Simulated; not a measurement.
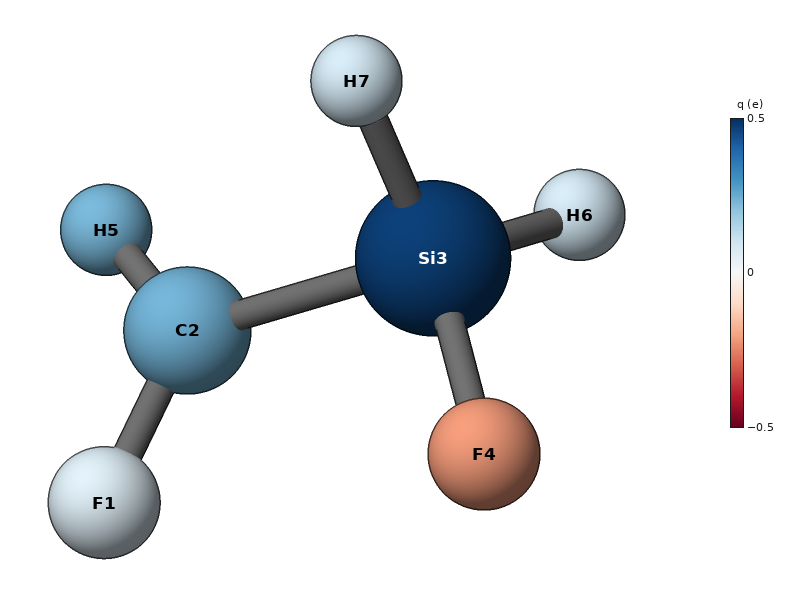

Atoms are coloured by their Mulliken charges. State: charge +1, singlet. The computed structure is the end point of a PBE0-D4/def2-TZVP optimisation. No frequency run is at hand to confirm it as a minimum. Method: RKS PBE0-D4/def2-TZVP.

Q: Which atom carries the highest charge (most positive or least negative)?

A: Si3 (0.47 e).

Q: And the lowest?

A: F4 (−0.22 e).

Give the Mulliken charges atom by atom.

| atom | value (e) |
| --- | --- |
| F1 | 0.07 |
| C2 | 0.24 |
| Si3 | 0.47 |
| F4 | −0.22 |
| H5 | 0.23 |
| H6 | 0.10 |
| H7 | 0.10 |

Mulliken values depend strongly on the basis set and can even reverse the polarity of a bond.

The PBE0-D4/def2-TZVP run behind this (7 atoms in its input) took 22 s on 2 threads of Arm Neoverse V1. The host was shared, so the time is rough. The program was a development build.
